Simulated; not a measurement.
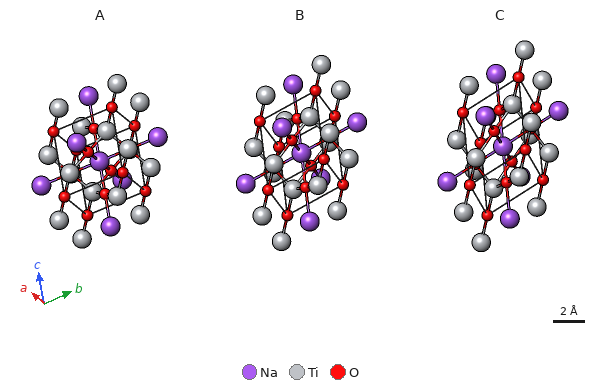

3 geometries from one relaxation of crystalline NaTi2O4 (a generated structure, set up in R-3m) (coarse preliminary run), in shuffled order. The picture is a ball-and-stick view of the cell of the calculation, seen from a free direction.

The calculation used DFT PBE, scalar-relativistic, plane waves, PAW. Settings: plane-wave cutoff 420 eV; k-point mesh 6 × 6 × 6; occupations gaussian; smearing width 0.1 eV; collinear spin; cell and atoms relaxed; force threshold 0.04 eV/Å; at most 70 steps.

Question: Put them in the order of the run, from the start to the converged end.

Answer: C, B, A. They are steps 0, 2, 11, at +1094 meV per atom, +387 meV per atom relative to the last. Over 8 accepted moves (11 points after the start) the energy falls by 1094 meV per atom. Largest force component: 3.6 eV/Å at the start, 0.0016 eV/Å at the end. Pressure: −16.38 GPa at the start and 0.04 GPa at the end. The SCF was repeated 3 times at an unchanged geometry on a basis and grid sized afresh for the cell, which shifted the energy by 15.1 meV per atom at most. The largest moves relative to the cell, 0.18 Å, are those of Ti atoms. Na and O stay in place. Cell: a = b = c 4.750 → 4.411 Å (−7.1 %), α 67.1° → 82.5°, β 67.1° → 82.5°, γ 67.1° → 82.5°. Volume −4.0 %. Some distances before and after: Na–Ti 3.329 → 2.419 Å, Ti–Ti 3.102 → 3.471 Å, Na–Ti 3.049 → 3.386 Å, O–Ti 2.157 → 1.873 Å. Among the angles between lasting bonds that change: Na–O–Ti 95.1° → 70.9°, Na–O–Ti 84.9° → 109.1°, O–Ti–O 76.0° → 96.5°. The space group stays R-3m (No. 166). The run took 2.7 min on 1 thread of Arm Neoverse V2, with other jobs on the host, peak memory 0.47 GiB.
